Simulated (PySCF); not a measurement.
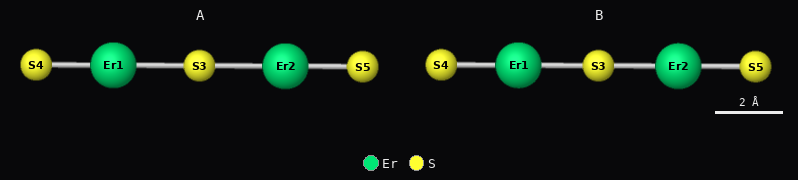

Two geometries of Er$_{2}$S$_{3}$, drawn at one scale. One is the start of a relaxation, the other its converged end. Style: ball-and-stick. Shown at a tilt.

Level of theory: RKS r2SCAN, Er lcecp-1-SVP with ECP57, S def2-SVP; non-relativistic Hamiltonian with scalar-relativistic core potentials; density fitting (PySCF). Set-up: symmetry kept (D∞h).

**Which geometry has the lower energy?**

Structure A is the relaxed one. The energy falls by 40.5 kJ/mol in 4 geometry steps. The largest force component goes from 2.1 to 0.0039 eV/Å. The largest moves after the best rigid fit, 0.19 Å, are those of S4 and S5. Largest moves by element: S 0.19 Å, Er 0.18 Å. Some distances before and after: Er1–S3 2.427 → 2.612 Å. Cost: 50 s on 2 threads of Intel(R) Xeon(R) Platinum 8488C (Sapphire Rapids), on a shared host, peak memory 0.9 GiB.
